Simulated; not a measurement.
## Te2Mo (2H monolayer): the G0W0 gap against the k mesh

Aim: the G0W0 gap of Te2Mo (2H monolayer) on a series of meshes, at fixed bands and cutoff.

Main program and level: unnamed code; G0W0 on PBE, plane waves, PAW.

## 1. The starting structure

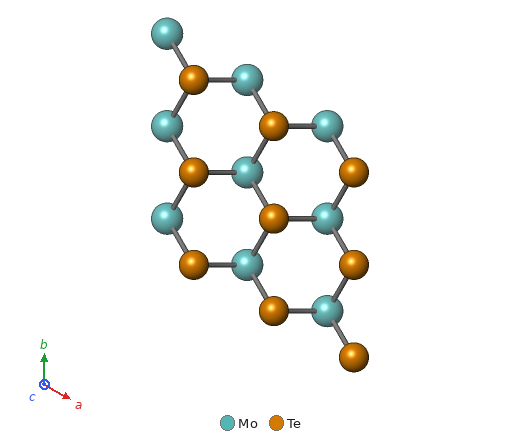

The cell as given, from above (molybdenum teal, tellurium orange). 3×3×1 cells are drawn.

The cell holds 3 atoms: 1 Mo and 2 Te. Cell: a = 3.555 Å, b = 3.555 Å, c = 30.400 Å, α = 90.0°, β = 90.0°, γ = 120.0°. Vacuum lies along c.

The structure was relaxed with PBE. The runs that relaxed it are not among those shown. Spin-orbit coupling is left out unless a step names it. The default PAW set here is soft_2. Its files were made with PBE. The Coulomb interaction is cut off across the vacuum.

## 2. The 3×3×1 mesh

G0W0 replaces the xc potential by the self-energy, built once from these orbitals. Only a window of levels is corrected, while the sums run over the empty bands that the input names.

The input, input.yaml:

```yaml
crystal:
  lattice:
    - [3.5550178363, 0.0, 0.0]
    - [-1.7775089182, 3.0787357571, 0.0]
    - [0.0, 0.0, 30.4]
  atoms:
    - { symbol: Mo, position: [0.3333333333, 0.6666666667, 0.5] }
    - { symbol: Te, position: [0.6666666667, 0.3333333333, 0.5594686411] }
    - { symbol: Te, position: [0.6666666667, 0.3333333333, 0.4405313589] }
  periodic: [true, true, false]
kpoints:
  mp_grid: { grid: [3, 3, 1] }
hamiltonian:
  xc: pbe
scf:
  occupations: { method: fixed }
gw:
  n_empty_bands: 405
  ecut_chi: 66.0
  qp_bands: [v2, c2]
  qp_kpoints: band_edges
  screening: { model: contour_deformation }
```

Command:

```bash
> dft run input.yaml --threads 3 --pin off --max-ram 92160MiB --backend cuda --events-out ev --progress --plain --runs-dir out --devices 1 --max-vram 13GiB
```

Numbers of over 12 decimals in the logs are rounded to 6 here.

The program printed:

```text
GPUs: using 1 of 1 available (devices: 1).
Engine: dft, x86_64-unknown-linux-gnu
Pseudopotentials: kind: paw
Pseudopotential: Mo, paw, valence charge 14, recommended cutoff 420 eV (normal), Mo.paw
Pseudopotential: Te, paw, valence charge 16, recommended cutoff 420 eV (normal), Te.paw
Functional definition: PBE
  parameter kappa = 0.804
  parameter beta = 0.066725
  exchange = pbe_x(kappa = kappa, mu = beta*pi^2/3)
  correlation = pbe_c(beta = beta)
device memory: the entry about to start is reckoned to put 2.9 GiB on a device that reports 58.0 GiB free (of which the cap on the GPU budget leaves the run 13.0 GiB)
GPU FFT provider: cuFFT
GPU libraries: cuBLAS 13.8.2, cuFFT 12.4.0, cuSOLVER 12.3.4
Crystal: 3 atoms, lattice volume = 332.727 Å³
Basis set: ecut = 420 eV, 6407 PW (Γ)
Bands: 28, of which v1, the nominal top of the filled ones, is band 23 counted from 1 (22 counted from 0)
Symmetry: 12 space group operations
Space group: P-6m2 (ITA 187), of the structure as read, at distance tolerance 6.9e-5 Å
k-points: 3 of 9 (time reversal used)
Non-local potential: Mo, projectors of the file, l = 0: 3, l = 1: 2, l = 2: 2, l = 3: 1
Non-local potential: Te, projectors of the file, l = 0: 2, l = 1: 2, l = 2: 2, l = 3: 2
PAW form: soft (Blöchl's): semilocal exchange-correlation on the pseudo side does not see the compensation charge
PAW one-centre angular grid: Mo, 590 points (default); XC on 64 Gauss nodes
PAW one-centre angular grid: Te, 590 points (default); XC on 64 Gauss nodes
Initial density: superposition of atomic densities (neutral atoms: chi_scale 0, normalization atom), corrected by the library's trained network
Initial wavefunctions: pseudopotential atomic-orbital guess
GPU buffer pool allocated for 124416 grid points (all kernels)
GPU transforms: local potential and band sums: pruned to the plane-wave sphere, on 24×24×216
Functional: x = pbe(κ = 0.804, μ = 0.219515), c = pbe(β = 0.066725)
SCF iter   1: F=—  HF=-18916.855297 eV  |F-HF|=—  |Δ(HF+E_count)|=         —  Δρ=5.29e-3  dr2=1.53e-1  ethr=1.77e-3  ⟨swp⟩=7.3  Hψ=421  notcnv=0  defer=9
preconditioner: auto → Resta (q_TF=auto, 1.962 Å⁻¹)  ε∞=2.4  [insulator: Δε(μ)=1.091 eV  Ē_g=7.320 eV  n_scr=18 (ndim 8)  ℏωp=8.6 eV  f_vac=0.747  ε∞_Penn≈2.4  vacuum switching on, ρ_ref=3.9e-3 e/Å³]
SCF iter   2: F=—  HF=-18916.881661 eV  |F-HF|=—  |Δ(HF+E_count)|=   2.64e-2  Δρ=5.77e-3  dr2=3.74e-1  ethr=3.34e-4  ⟨swp⟩=4.7  Hψ=192  notcnv=0  defer=9  recentre
SCF iter   3: F=—  HF=-18916.843238 eV  |F-HF|=—  |Δ(HF+E_count)|=   3.84e-2  Δρ=2.45e-3  dr2=1.84e-2  ethr=3.34e-4  ⟨swp⟩=3.3  Hψ=124  notcnv=0  defer=9
SCF iter   4: F=—  HF=-18916.844027 eV  |F-HF|=—  |Δ(HF+E_count)|=   7.89e-4  Δρ=3.87e-4  dr2=4.48e-4  ethr=4.01e-5  ⟨swp⟩=3.0  Hψ=155  notcnv=0  defer=9
SCF iter   5: F=—  HF=-18916.844180 eV  |F-HF|=—  |Δ(HF+E_count)|=   1.53e-4  Δρ=1.27e-4  dr2=5.60e-5  ethr=9.75e-7  ⟨swp⟩=3.0  Hψ=146  notcnv=0  defer=9
SCF iter   6: F=—  HF=-18916.844191 eV  |F-HF|=—  |Δ(HF+E_count)|=   1.05e-5  Δρ=2.45e-5  dr2=3.06e-6  ethr=1.22e-7  ⟨swp⟩=2.7  Hψ=149  notcnv=0  defer=9
SCF iter   7: F=—  HF=-18916.844192 eV  |F-HF|=—  |Δ(HF+E_count)|=   8.51e-7  Δρ=7.67e-6  dr2=1.54e-7  ethr=6.64e-9  ⟨swp⟩=3.7  Hψ=177  notcnv=0  defer=9
SCF iter   8: F=-18916.844192 eV  HF=-18916.844192 eV  |F-HF|=1.18e-9  |Δ(HF+E_count)|=   9.52e-8  Δρ=1.30e-6  dr2=5.29e-9  ethr=2.17e-10  ⟨swp⟩=16.7  Hψ=506  notcnv=0
SCF 1 converged in 8 iterations: F = -18916.844192 eV  dr2 = 5.29e-9
[...]
device memory: the entry about to start is reckoned to put 4.0 GiB on a device that reports 57.2 GiB free (of which the cap on the GPU budget leaves the run 13.0 GiB)
NSCF: frozen V_eff on 3 k-points
[...]
device memory: the entry about to start is reckoned to put 6.6 GiB on a device that reports 56.6 GiB free (of which the cap on the GPU budget leaves the run 13.0 GiB)
NSCF: frozen V_eff on 3 k-points
G₀W₀ screening: q 1/3
[... further progress lines ...]
device memory: the entry about to start is reckoned to put 0.9 GiB on a device that reports 44.4 GiB free (of which the cap on the GPU budget leaves the run 13.0 GiB)
NSCF: frozen V_eff on 1 k-points
SCF converged after 8 iterations
Free energy (F): -18916.844192 eV
Harris-Foulkes:  -18916.844192 eV  (|F-HF|=1.18e-9)
Internal energy: -18916.844192 eV  (E = F + TS)
E sigma→0 (E₀):  -18916.844192 eV
Fermi energy:    -4.715988 eV
--- Per-component energies (eV) ---
  E_band       = -1358.884905
  E_kinetic    = 802.893079
  E_local      = -104140.054526  (includes V_loc(G=0)·N_el)
  E_nonlocal   = -476.202191
  E_hartree    = 51898.447301
  E_xc         = -431.926457
  E_vxc        = -437.123022  (∫ρ·V_xc dr)
  E_paw        = -12526.991589  (= ΣΔE_a)
  E_vpaw       = -905.290345  (= ΣTr[D̂ρ^β])
  E_aug_tail   = -0.000318  (compensation charges beyond the density's cutoff)
  E_ewald      = 45956.990510
  E_smearing   = -0.000000  (= −TS)
  E_closure    = -0.000000  (closes the sum)
  Σ components = -18916.844192   (vs F -18916.844192, Δ=0.00e0)
--- Band table (eV) ---
  k-point 0: bands = [... 19 lower, -6.3709, -5.6616, -5.6616, -5.2672, -1.8096 (-1.8096°), -1.8096 (-1.8096°), -1.5229, -1.5229, ... 1 higher]
  k-point 1: bands = [... 19 lower, -6.7947, -6.2977, -5.7133, -5.4737, -3.3078, -3.0344, -2.1838, -1.2557, ... 1 higher]
  k-point 2: bands = [... 19 lower, -7.7930, -7.7257, -6.5552, -4.7160, -3.6860, -2.9278, -2.2207, -0.7903, ... 1 higher]
  ° read free of the cell's end (the report's vacuum.weakly_bound_levels)
--- G₀W₀: contour deformation, 7 samples at zero and on the imaginary axis and 1 off it, 9 q-points, 405 empty bands' worth ---
  eigenvalues of the whole cell's RPA ε∞ on this k-mesh (on a slab, of 1 + 4πα/V) = 1.1993, 6.2976, 6.2976; static W/v taken at q = 0 is 0.354510
  bands read: the sum over 428 bands ends inside a degenerate multiplet in 1 slot, whose members it reads at an even weight; the widest, k=0: bands 428 to 429 (counted from 1) at 1/2 each
  gw.qp_kpoints: band_edges: 3 of 3 stored k-points solved, in 1 pass; an edge of the gap read off the rows below is read off those points alone
    ik  band        ε_KS         Σx   Σc(E_QP)       V_xc       Z   E_QP_lin       E_QP  E_QP is
     0    22     -5.6616   -19.8078     1.3248   -18.6769  0.6575    -5.4702    -5.4676  root
     0    23     -5.2672   -17.5518     0.6858   -16.9852  0.6550    -5.1490    -5.1480  root
     0    24     -1.8096   -12.5037    -3.9355   -16.8285  0.6654    -1.4042    -1.4204  root
     0    25     -1.8096   -12.5037    -3.9355   -16.8285  0.6654    -1.4042    -1.4204  root
     1    22     -5.7133   -17.7242     1.1642   -16.6324  0.6432    -5.6414    -5.6409  root
     1    23     -5.4737   -18.0078     1.5005   -16.5340  0.6602    -5.4471    -5.4470  root
     1    24     -3.3078   -13.5225    -4.0087   -17.9707  0.6504    -2.8478    -2.8683  root
     1    25     -3.0344   -14.3817    -3.8162   -18.6702  0.6509    -2.5366    -2.5622  root
     2    22     -6.5552   -18.1732     2.0586   -16.0746  0.6476    -6.5953    -6.5951  root
     2    23     -4.7160   -18.6509     0.8027   -18.0215  0.6492    -4.5448    -4.5428  root
     2    24     -3.6860   -14.6575    -4.3424   -19.5513  0.6417    -3.0997    -3.1345  root
     2    25     -2.9278   -12.8955    -3.8647   -17.1825  0.6679    -2.4876    -2.5056  root
```

Elapsed: 13 s, on 1 × NVIDIA H100 80GB HBM3 (shared by 6 runs) with 3 threads of AMD EPYC 7R13 (Zen 3), shared host; peak memory 1.4 GiB.

Reading the cycles: dr2 is the Hartree energy of the density residual (eV), the measure of convergence; HF is the Harris–Foulkes estimate of the energy, which meets the free energy F at convergence.

This step gave:

| Item | Value |
| --- | --- |
| bands summed | 428 |
| plane waves in the screening matrix | 419 |
| q-points in the mesh | 9 |
| G0W0 gap on the mesh | 1.408 eV |
| k of the valence top | 0.3333, 0.3333, 0 |
| k of the conduction bottom | 0.3333, 0.3333, 0 |
| starting gap on the mesh | 1.030 eV |
| Z at the valence top | 0.6492 |
| Z at the conduction bottom | 0.6417 |
| least direct G0W0 gap on the computed points | 1.408 eV |

The gap on the mesh goes from 1.03 eV to 1.41 eV, a correction of +0.38 eV. Between the two edge states, bare exchange in place of the xc potential would open the gap by 5.52 eV, and correlation takes back 5.15 eV.

## 3. The 6×6×1 mesh

Only the mesh changes. It samples the long-range screening, which converges on its own terms.

Edit input.yaml of step 2 so:

```diff
@@ -11,3 +11,3 @@
 kpoints:
-  mp_grid: { grid: [3, 3, 1] }
+  mp_grid: { grid: [6, 6, 1] }
 hamiltonian:
```

The program printed:

```text
GPUs: using 1 of 1 available (devices: 1).
[...]
GPU FFT provider: cuFFT
GPU libraries: cuBLAS 13.8.2, cuFFT 12.4.0, cuSOLVER 12.3.4
Crystal: 3 atoms, lattice volume = 332.727 Å³
Basis set: ecut = 420 eV, 6407 PW (Γ)
Bands: 28, of which v1, the nominal top of the filled ones, is band 23 counted from 1 (22 counted from 0)
[... 1 set-up line as in the run before ...]
[...]
k-points: 7 of 36 (time reversal used)
[...]
GPU buffer pool allocated for 124416 grid points (all kernels)
[...]
SCF iter   1: F=—  HF=-18916.719940 eV  |F-HF|=—  |Δ(HF+E_count)|=         —  Δρ=2.28e-3  dr2=6.12e-3  ethr=1.77e-3  ⟨swp⟩=8.0  Hψ=981  notcnv=0  defer=20
[...]
SCF iter   7: F=-18916.727733 eV  HF=-18916.727733 eV  |F-HF|=1.88e-8  |Δ(HF+E_count)|=   5.89e-7  Δρ=2.33e-6  dr2=3.60e-8  ethr=2.17e-10  ⟨swp⟩=19.3  Hψ=1228  notcnv=0
SCF 1 converged in 7 iterations: F = -18916.727733 eV  dr2 = 3.60e-8
[...]
0    22     -5.7421   -19.6344     1.0071   -18.7538  0.6940    -5.6162    -5.6156  root
     0    23     -5.3212   -17.8352     0.8142   -17.0469  0.6861    -5.2952    -5.2952  root
     0    24     -1.8309   -12.5566    -3.7578   -16.7842  0.6878    -1.3438    -1.3610  root
     0    25     -1.8309   -12.5566    -3.7578   -16.7842  0.6878    -1.3438    -1.3610  root
     1    22     -5.6904   -16.0743     1.3841   -14.3975  0.7166    -5.9872    -5.9831  root
     1    23     -5.4126   -18.2552     0.8681   -17.4383  0.6836    -5.3614    -5.3613  root
     1    24     -2.9223   -12.4321    -3.6715   -16.5667  0.6933    -2.4445    -2.4592  root
     1    25     -2.7125   -13.1616    -3.6861   -17.4285  0.7074    -2.1113    -2.1317  root
[...]
6    22     -6.5927   -18.2794     1.9790   -16.1420  0.6768    -6.7525    -6.7511  root
     6    23     -4.8691   -18.2844     0.3017   -18.1072  0.6847    -4.7451    -4.7446  root
     6    24     -3.7931   -15.2967    -3.6464   -19.5772  0.6796    -3.1366    -3.1591  root
     6    25     -2.9903   -12.8796    -3.7392   -17.1910  0.7030    -2.3991    -2.4182  root
[key lines of the parts left out:]
SCF converged after 7 iterations
Free energy (F): -18916.727733 eV
Fermi energy:    -4.869109 eV
```

Run time: 29 s. Hardware: 1 × NVIDIA H100 80GB HBM3 (shared by 6 runs) with 3 threads; peak memory 1.7 GiB.

Numbers from this step:

```
bands summed                                 : 428
plane waves in the screening matrix          : 419
q-points in the mesh                         : 36
G0W0 gap on the mesh                         : 1.585 eV
k of the valence top                         : 0.3333, 0.3333, 0
k of the conduction bottom                   : 0.3333, 0.3333, 0
starting gap on the mesh                     : 1.076 eV
Z at the valence top                         : 0.6847
Z at the conduction bottom                   : 0.6796
least direct G0W0 gap on the computed points : 1.585 eV
```

Against the run with 3×3×1 mesh, 405 empty bands, screening to 66 eV, the gap moves by +0.18 eV, while the start moved by +0.05 eV.

## 4. The 9×9×1 mesh

Edit input.yaml of step 3 so:

```diff
@@ -11,3 +11,3 @@
 kpoints:
-  mp_grid: { grid: [6, 6, 1] }
+  mp_grid: { grid: [9, 9, 1] }
 hamiltonian:
```

The program printed:

```text
GPUs: using 1 of 1 available (devices: 1).
[...]
GPU FFT provider: cuFFT
GPU libraries: cuBLAS 13.8.2, cuFFT 12.4.0, cuSOLVER 12.3.4
Crystal: 3 atoms, lattice volume = 332.727 Å³
Basis set: ecut = 420 eV, 6407 PW (Γ)
Bands: 28, of which v1, the nominal top of the filled ones, is band 23 counted from 1 (22 counted from 0)
[... 1 set-up line as in the run before ...]
[...]
k-points: 12 of 81 (time reversal used)
[...]
1    25     -2.3893   -12.3108    -3.7885   -16.5456  0.6790    -1.9263    -1.9431  root
[...]
11    22     -6.5923   -18.2883     1.9738   -16.1415  0.6802    -6.7673    -6.7653  root
    11    23     -4.8694   -18.2090     0.2237   -18.1071  0.6887    -4.7480    -4.7476  root
    11    24     -3.7917   -15.3738    -3.5609   -19.5768  0.6837    -3.1305    -3.1495  root
    11    25     -2.9895   -12.8799    -3.7189   -17.1910  0.7067    -2.3798    -2.3973  root
[key lines of the parts left out:]
SCF converged after 7 iterations
Free energy (F): -18916.729437 eV
Fermi energy:    -4.869433 eV
```

Elapsed: 74 s, on 1 × NVIDIA H100 80GB HBM3 (shared by 6 runs) with 3 threads; peak memory 2.2 GiB; 2 min of CPU time.

Numbers from this step:

```
bands summed                                 : 428
plane waves in the screening matrix          : 419
G0W0 gap on the mesh                         : 1.598 eV
k of the valence top                         : 0.3333, 0.3333, 0
k of the conduction bottom                   : 0.3333, 0.3333, 0
starting gap on the mesh                     : 1.078 eV
least direct G0W0 gap on the computed points : 1.598 eV
```

Against the run with 6×6×1 mesh, 405 empty bands, screening to 66 eV, the gap moves by +0.013 eV.

## 5. The 12×12×1 mesh

Edit input.yaml of step 4 so:

```diff
@@ -11,3 +11,3 @@
 kpoints:
-  mp_grid: { grid: [9, 9, 1] }
+  mp_grid: { grid: [12, 12, 1] }
 hamiltonian:
```

The program printed:

```text
GPUs: using 1 of 1 available (devices: 1).
[...]
GPU FFT provider: cuFFT
GPU libraries: cuBLAS 13.8.2, cuFFT 12.4.0, cuSOLVER 12.3.4
Crystal: 3 atoms, lattice volume = 332.727 Å³
Basis set: ecut = 420 eV, 6407 PW (Γ)
Bands: 28, of which v1, the nominal top of the filled ones, is band 23 counted from 1 (22 counted from 0)
[... 1 set-up line as in the run before ...]
[...]
k-points: 19 of 144 (time reversal used)
[...]
1    25     -2.1008   -12.3242    -3.8738   -16.6369  0.6658    -1.6548    -1.6617  root
[...]
18    22     -6.5922   -18.2901     1.9731   -16.1415  0.6809    -6.7697    -6.7677  root
    18    23     -4.8695   -18.1901     0.2055   -18.1073  0.6895    -4.7471    -4.7467  root
    18    24     -3.7917   -15.3945    -3.5395   -19.5769  0.6847    -3.1306    -3.1488  root
    18    25     -2.9895   -12.8796    -3.7148   -17.1911  0.7075    -2.3759    -2.3928  root
[key lines of the parts left out:]
SCF converged after 7 iterations
Free energy (F): -18916.729429 eV
Fermi energy:    -4.869503 eV
```

Run time: 3.1 min. Hardware: 1 × NVIDIA H100 80GB HBM3 (shared by 6 runs) with 3 threads; peak memory 2.8 GiB.

This step gave:

| Quantity | Value |
| --- | --- |
| bands summed | 428 |
| plane waves in the screening matrix | 419 |
| G0W0 gap on the mesh | 1.598 eV |
| k of the valence top | 0.3333, 0.3333, 0 |
| k of the conduction bottom | 0.3333, 0.3333, 0 |
| starting gap on the mesh | 1.078 eV |
| least direct G0W0 gap on the computed points | 1.598 eV |

Against the run with 9×9×1 mesh, 405 empty bands, screening to 66 eV, the gap moves by −0.0001 eV.

## 6. The meshes together

Times are wall times on 1 × NVIDIA H100 80GB HBM3 (shared by 6 runs) with 3 threads of AMD EPYC 7R13 (Zen 3), shared host, good to a factor of about two.

```tsv
mesh	points	irreducible	start (eV)	G0W0 (eV)	shift (eV)	mean of 1 + 4πα/V (set by the cell height)	time
3×3×1	9	3	1.030	1.408	+0.378	4.60	13 s
6×6×1	36	7	1.076	1.585	+0.510	4.01	29 s
9×9×1	81	12	1.078	1.598	+0.520	3.89	74 s
12×12×1	144	19	1.078	1.598	+0.520	3.88	3.1 min
```

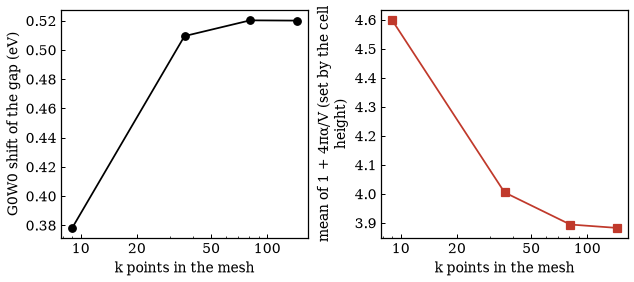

Shift and screening against the mesh.

## 7. Summary of results

| Property | Result |
| --- | --- |
| 3×3×1 | 1.408 eV (shift +0.378) |
| 6×6×1 | 1.585 eV (shift +0.510) |
| 9×9×1 | 1.598 eV (shift +0.520) |
| 12×12×1 | 1.598 eV (shift +0.520) |
| settings | PBE start, 405 empty bands, 66 eV |

What this shows: The shift is +0.38 eV on 3×3×1 and +0.52 eV on 12×12×1; the last step moves it by −0.0002 eV. The mean of 1 + 4πα/V (set by the cell height) ranges from 3.88 to 4.60 and ends at 3.88; the coarsest mesh overstates it. From 9 to 144 points the time grows 14-fold. Bands and cutoff are modest here, so the values stand off the basis limit. The many-body steps are scalar-relativistic: spin-orbit coupling is not in them.

[Paths, hosts, dates, memory and timing lines, banners, echoed tables and standing remarks are left out of the program output.]

[Logs are printed without paths, hosts, clocks, repeated set-up lines and the standing remarks that a program may print on its own settings, such as how far it seeks lower states.]

[Runs of the session that timed out or met a known fault of the program may be left out.]

[Cells called generated may have been cut or substituted from an entry of the Crystallography Open Database or the Materials Project.]

[Hosts, paths, dates, database ids (printed as entryN), source tags and the programs' standing remarks are cut or masked in the printed files.]
